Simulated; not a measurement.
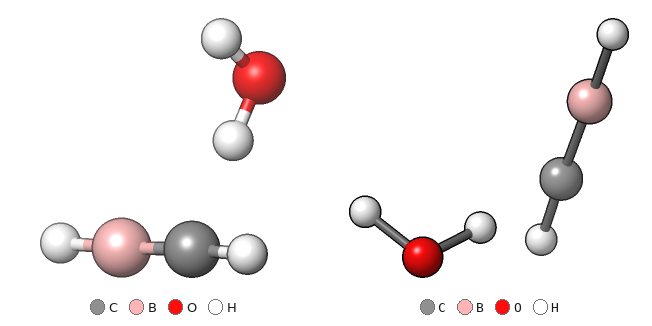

The same structure drawn twice, from different directions.

The species has charge −1 and is a spin singlet. The computed structure is the end point of a PBE-D4/def2-SVPD optimisation. No frequency run is at hand to confirm it as a minimum.

What does the picture show?

It has 7 atoms: 1 carbon, 4 hydrogen, 1 boron and 1 oxygen (CH₄BO⁻). Judged by distances it falls into 2 fragments: CH2B, H2O. The point group is C1. Coordination: 1 C linear; 1 B linear; 1 O bent.

The calculation behind this (7 atoms in its input) needed 29 s of wall time on 2 threads of Arm Neoverse V2. The host was shared, so the time is rough. The program was a development build.
